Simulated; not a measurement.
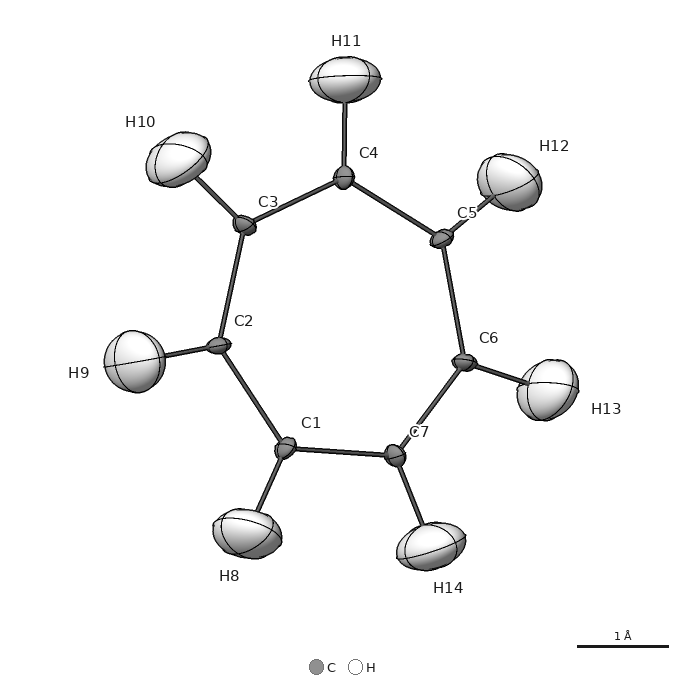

Displacement ellipsoids at the 50 % level, enlarged 2 times, from the internal vibrations of the free molecule (harmonic, no overall translation or rotation; no half-axis is drawn under 0.075 Å). The species has charge +1 and is a spin singlet. Vibrations computed with RKS PBE0-D4/def2-TZVP. Temperature: 298 K.

Question. Which atom moves most?

Answer. H8, H9, H10, H11, H12, H13, H14, with U_eq = 0.0165 Å².

Question. Does H13 move more along its bond or across it?

Answer. Across it: the root-mean-square amplitude is 0.081 Å along the bond and up to 0.175 Å across, since bending and torsion are softer than stretching.

List U_eq and the three principal root-mean-square amplitudes for each kind of atom.

```
             atom  U_eq (Å²)   rms amplitudes (Å)
  C1, C2, C3, C4…     0.0021  0.030, 0.042, 0.061
H8, H9, H10, H11…     0.0165  0.081, 0.111, 0.175
```

Run time: a run of the PBE0-D4/def2-TZVP vibrational analysis behind this (14 atoms in its input) took 5.2 min of wall time on 4 threads of Arm Neoverse V2. The host was shared, and the program was a development build.
